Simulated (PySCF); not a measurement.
C2H6NP, SMILES `NP1CC1`.

Method: r2SCAN/6-311G**; geometry: GFN2-xTB; program: PySCF. No frequency check shows the geometry to be a minimum. GFN2-xTB bond lengths at metals and heavier atoms can be off by up to 0.1 Å and shapes distorted, which carries into these values.

Cartesian coordinates (Å):

```
N1      -1.4696    0.0030   -0.5559
P2      -0.2692   -0.0037    0.6912
C3       1.0925   -0.7494   -0.3027
C4       1.0924    0.7526   -0.2950
H5      -2.0679   -0.8147   -0.4844
H6      -2.0680    0.8194   -0.4760
H7       1.8825   -1.2508    0.2393
H8       0.7935   -1.2422   -1.2170
H9       0.7933    1.2547   -1.2042
H10      1.8824    1.2485    0.2521
```

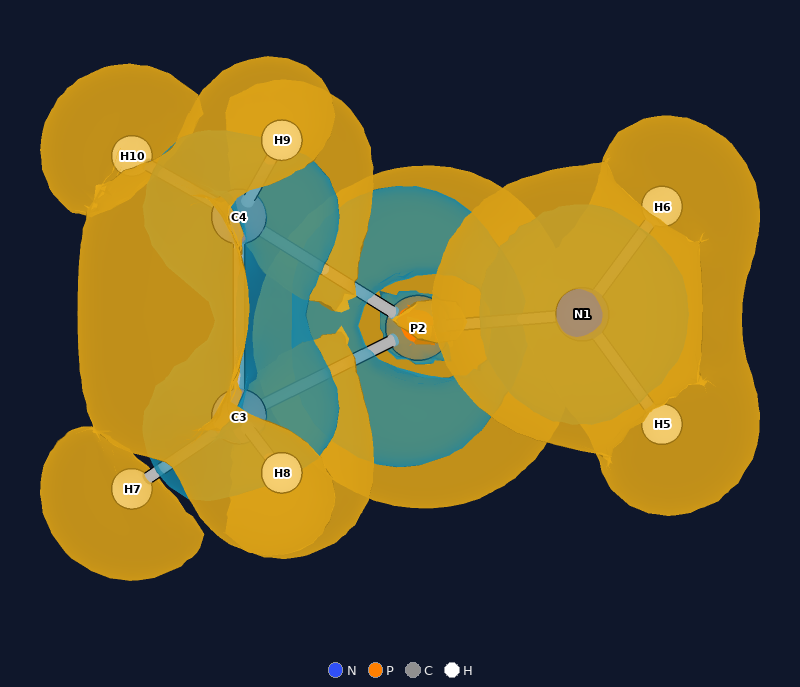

Fukui function f⁻ = ρ(N) − ρ(N−1) at fixed geometry, surfaces at ±0.015 e/Å³ (yellow positive, teal negative).

> On which atoms does the density change most on removal of an electron?

f⁻ (Hirshfeld-condensed) is largest on P2 (0.32) and N1 (0.19); the vertical ionisation energy is 8.38 eV. Condensed values hint at sites of electrophilic attack but needn't mark the atom that reacts. Orbital relaxation makes it negative in places (0.18 e in all).

```
atom     f⁻  charge
  N1  +0.19   −0.27
  P2  +0.32   +0.12
  C3  +0.09   −0.13
  C4  +0.09   −0.13
  H5  +0.07   +0.11
  H6  +0.07   +0.11
  H7  +0.05   +0.04
  H8  +0.04   +0.05
  H9  +0.04   +0.05
 H10  +0.05   +0.04
```

Run time: 15 min on 1 thread of Arm Neoverse V1, with other jobs on the host, peak memory 0.71 GiB.
